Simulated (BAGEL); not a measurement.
**CH5N (methylamine): RI-MP2/cc-pVTZ (density fitting with cc-pvtz-jkfit)**

Aim: the energy change on altering one bond length of CH5N (methylamine) at RI-MP2/cc-pVTZ (density fitting with cc-pvtz-jkfit), from 2 runs. 

The calculation is run with BAGEL 1.2.2.

6 further runs of the same task are left out: 3 that didn't finish, 3 set aside as unsound or not needed.

**1. The molecule**

CH5N: 7 atoms, total charge 0, spin state singlet. As SMILES, `CN`. Geometry: relaxed at PBE0-D4/def2-TZVP.

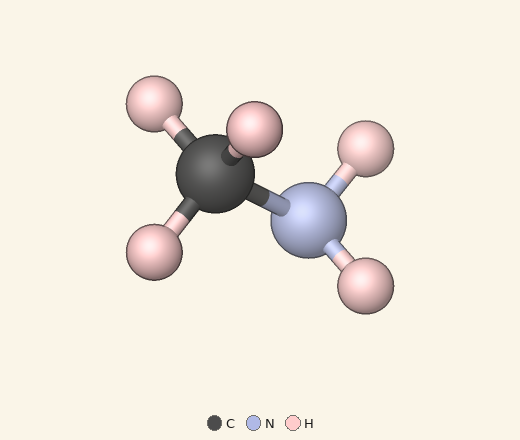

Viewed from a chosen angle; carbon dark grey, nitrogen light blue, hydrogen pink.

**2. Energy and gradient at RI-MP2/cc-pVTZ (density fitting with cc-pvtz-jkfit)**

File mp2.json:

```json
{ "bagel" : [

{
  "title" : "molecule",
  "basis" : "cc-pvtz.json",
  "df_basis" : "cc-pvtz-jkfit",
  "angstrom" : true,
  "geometry" : [
    { "atom" : "C", "xyz" : [   -0.473800,   -0.138400,   -0.281500 ] },
    { "atom" : "N", "xyz" : [    0.801600,    0.390900,    0.170500 ] },
    { "atom" : "H", "xyz" : [   -0.984400,   -0.806400,    0.427500 ] },
    { "atom" : "H", "xyz" : [   -0.327200,   -0.690700,   -1.212500 ] },
    { "atom" : "H", "xyz" : [   -1.150500,    0.689300,   -0.505500 ] },
    { "atom" : "H", "xyz" : [    1.448000,   -0.360600,    0.373500 ] },
    { "atom" : "H", "xyz" : [    0.686300,    0.915800,    1.027900 ] }
  ]
},
{
  "title" : "force",
  "method" : [
    { "title" : "mp2", "charge" : 0, "ncore" : 2 }
  ]
}

]}
```

The basis set cc-pVTZ is read from a file made from the Basis Set Exchange's data (not shown).

The run is started by

```sh
$ BAGEL_NUM_THREADS=1 BAGEL mp2.json > mp2.out
```

The log of the run:

```text
* using 1 threads per process

  ===============================================================
  ===============================================================

  *** Geometry ***

  { "atom" : "C", "xyz" : [     -0.895352,     -0.261538,     -0.531958 ] },
  { "atom" : "N", "xyz" : [      1.514804,      0.738694,      0.322198 ] },
  { "atom" : "H", "xyz" : [     -1.860246,     -1.523875,      0.807858 ] },
  { "atom" : "H", "xyz" : [     -0.618318,     -1.305234,     -2.291293 ] },
  { "atom" : "H", "xyz" : [     -2.174130,      1.302588,     -0.955257 ] },
  { "atom" : "H", "xyz" : [      2.736323,     -0.681435,      0.705813 ] },
  { "atom" : "H", "xyz" : [      1.296919,      1.730611,      1.942449 ] },

  Number of auxiliary basis functions:      308

  Since a DF basis is specified, we compute 2- and 3-index integrals:
    o Being stored without compression. Storage requirement is 0.042 GB

  Number of basis functions:      130
  Number of electrons      :       18

    * METHOD: MOLECULE                             0.20

  The gradients will be computed analytically.

  *** RHF ***

  === Nuclear Repulsion ===
    42.1408785982

      * DIIS with orbital gradients will be used.

  === RHF iteration (cc-pvtz.json) ===
      0        -95.08516440          0.01975860           0.04
      1        -95.21070827          0.01058338           0.04
      2        -95.25171920          0.00164121           0.04
      3        -95.25314024          0.00036104           0.04
      4        -95.25320426          0.00011102           0.04
      5        -95.25321033          0.00002201           0.03
      6        -95.25321081          0.00000576           0.03
      7        -95.25321084          0.00000186           0.03
      8        -95.25321084          0.00000066           0.03
      9        -95.25321084          0.00000017           0.03
     10        -95.25321084          0.00000005           0.03
     11        -95.25321084          0.00000002           0.04
     12        -95.25321084          0.00000000           0.05
    * SCF iteration converged.

    * Permanent dipole moment:
           (    0.164301,     0.302549,    -0.398913) a.u.

  === DF-MP2 calculation ===

    * freezing 2 orbitals

      MP2 correlation energy:   -0.4042095499

    * Permanent dipole moment: MP2 unrelaxed
           (    0.160445,     0.297805,    -0.394144) a.u.

  === Z-vector iteration ===

      0     0.00018601010219           0.04
      1     0.00004690527884           0.04
      2     0.00001212667695           0.03
      3     0.00000401524725           0.04
      4     0.00000104174930           0.04
      5     0.00000025604184           0.04
      6     0.00000005609371           0.04
      7     0.00000001274514           0.04
      8     0.00000000291776           0.04

    * Permanent dipole moment: MP2 relaxed
           (    0.153591,     0.288398,    -0.383764) a.u.

  * Nuclear energy gradient

    o Atom   0
        x          0.0064823107
        y          0.0033671698
        z          0.0010823688
    o Atom   1
        x         -0.0052108009
        y         -0.0030448447
        z         -0.0002763792
    o Atom   2
        x         -0.0013816280
        y         -0.0020225681
        z          0.0023142400
    o Atom   3
        x          0.0002227060
        y         -0.0015642337
        z         -0.0025825979
    o Atom   4
        x         -0.0019827649
        y          0.0021507660
        z         -0.0006747203
    o Atom   5
        x          0.0017224269
        y         -0.0007652120
        z         -0.0006291875
    o Atom   6
        x          0.0001477502
        y          0.0018789228
        z          0.0007662761

    * METHOD: FORCE                                2.91

  ===============================================================
```

It took 3.6 s on 1 thread of Intel Xeon Platinum 8488C (Sapphire Rapids), shared host; peak memory 0.19 GiB.

**3. The distorted shape**

File input.json:

```json
{ "bagel": [

{
  "title": "molecule",
  "basis": "cc-pvtz.json",
  "df_basis": "cc-pvtz-jkfit",
  "angstrom": "true",
  "geometry": [
    { "atom": "C", "xyz": [       0.036822,       0.529629,      -0.990531 ] },
    { "atom": "N", "xyz": [       1.312222,       1.058929,      -0.538531 ] },
    { "atom": "H", "xyz": [      -0.984400,      -0.806400,       0.427500 ] },
    { "atom": "H", "xyz": [       0.183422,      -0.022671,      -1.921531 ] },
    { "atom": "H", "xyz": [      -0.639878,       1.357329,      -1.214531 ] },
    { "atom": "H", "xyz": [       1.958622,       0.307429,      -0.335531 ] },
    { "atom": "H", "xyz": [       1.196922,       1.583829,       0.318869 ] }
  ]
},

{
  "title": "force",
  "method": [
    {
      "title": "mp2",
      "ncore": 2
    }
  ]
}

]}
```

The basis set cc-pVTZ is read from a file made from the Basis Set Exchange's data (not shown).

The run is started by

```sh
$ BAGEL_NUM_THREADS=1 BAGEL input.json > input.out
```

The log of the run:

```text
* using 1 threads per process

  ===============================================================
  ===============================================================

  *** Geometry ***

  { "atom" : "C", "xyz" : [      0.069583,      1.000854,     -1.871832 ] },
  { "atom" : "N", "xyz" : [      2.479740,      2.001086,     -1.017676 ] },
  { "atom" : "H", "xyz" : [     -1.860246,     -1.523875,      0.807858 ] },
  { "atom" : "H", "xyz" : [      0.346617,     -0.042842,     -3.631167 ] },
  { "atom" : "H", "xyz" : [     -1.209194,      2.564980,     -2.295131 ] },
  { "atom" : "H", "xyz" : [      3.701259,      0.580957,     -0.634062 ] },
  { "atom" : "H", "xyz" : [      2.261855,      2.993003,      0.602575 ] },

  Number of auxiliary basis functions:      308

  Since a DF basis is specified, we compute 2- and 3-index integrals:
    o Being stored without compression. Storage requirement is 0.042 GB

  Number of basis functions:      130
  Number of electrons      :       18

    * METHOD: MOLECULE                             0.22

  The gradients will be computed analytically.

  *** RHF ***

  === Nuclear Repulsion ===
    39.8647824865

      * DIIS with orbital gradients will be used.

  === RHF iteration (cc-pvtz.json) ===
      0        -94.89378421          0.01957769           0.05
      1        -95.00788482          0.01420331           0.06
      2        -95.08996780          0.00171964           0.05
      3        -95.09272277          0.00040351           0.06
      4        -95.09290179          0.00022627           0.06
      5        -95.09294056          0.00006498           0.06
      6        -95.09294661          0.00001288           0.06
      7        -95.09294681          0.00000364           0.05
      8        -95.09294682          0.00000127           0.05
      9        -95.09294682          0.00000032           0.06
     10        -95.09294682          0.00000012           0.06
     11        -95.09294682          0.00000002           0.08
     12        -95.09294682          0.00000001           0.05
    * SCF iteration converged.

    * Permanent dipole moment:
           (   -0.676226,    -0.553614,     0.293198) a.u.

  === DF-MP2 calculation ===

    * freezing 2 orbitals

      MP2 correlation energy:   -0.4184819525

    * Permanent dipole moment: MP2 unrelaxed
           (   -0.667190,    -0.534408,     0.266243) a.u.

  === Z-vector iteration ===

      0     0.00042745533234           0.03
      1     0.00012381366969           0.03
      2     0.00003043078184           0.03
      3     0.00000782085514           0.03
      4     0.00000287503525           0.03
      5     0.00000082930996           0.03
      6     0.00000018845355           0.03
      7     0.00000003786608           0.03
      8     0.00000000790141           0.03

    * Permanent dipole moment: MP2 relaxed
           (   -0.503040,    -0.299134,    -0.001763) a.u.

  * Nuclear energy gradient

    o Atom   0
        x         -0.0168998301
        y         -0.0021412782
        z         -0.0153916495
    o Atom   1
        x          0.0326651190
        y          0.0199993742
        z         -0.0011436463
    o Atom   2
        x         -0.0244188999
        y         -0.0338877870
        z          0.0376907558
    o Atom   3
        x          0.0034494755
        y          0.0118155415
        z         -0.0115020604
    o Atom   4
        x          0.0063210280
        y          0.0070180527
        z         -0.0139521969
    o Atom   5
        x         -0.0014087407
        y          0.0000225026
        z          0.0028577506
    o Atom   6
        x          0.0002918482
        y         -0.0028264056
        z          0.0014410467

    * METHOD: FORCE                                2.98

  ===============================================================
```

Run time: 3.6 s. Hardware: 1 thread of Intel Xeon Platinum 8488C (Sapphire Rapids), shared host; peak memory 0.2 GiB.

**4. What came out**

At RI-MP2/cc-pVTZ (density fitting with cc-pvtz-jkfit), 2 core orbitals frozen:

| quantity | value |
| --- | --- |
| first shape: total energy | -95.65742 Eh |
| first shape: dipole moment (of the density that the program reports) | 1.28 D |
| first shape: correlation energy (2 core orbitals frozen) | -404.2 mEh |
| first shape: largest force on an atom | 0.380 eV/Å |
| distorted shape: total energy | -95.51143 Eh |
| distorted shape: dipole moment (of the density that the program reports) | 1.49 D |
| distorted shape: correlation energy (2 core orbitals frozen) | -418.5 mEh |
| distorted shape: largest force on an atom | 2.893 eV/Å |
| energy change with the C1–H3 bond stretched from 1.100 to 2.200 Å | 3.973 eV |

One bond (distorted shape) is far stretched, which a spin-restricted single reference describes badly; perturbation theory on it can break down and give far too much correlation. With the C1–H3 bond stretched from 1.100 to 2.200 Å the energy rises by 3.97 eV (92 kcal/mol). The first shape isn't relaxed at this level, so the change isn't measured from a minimum. A restricted reference can't describe the breaking bond well at this length. The largest force (first shape) is 0.38 eV/Å: the shape isn't a stationary point for this species at this level.
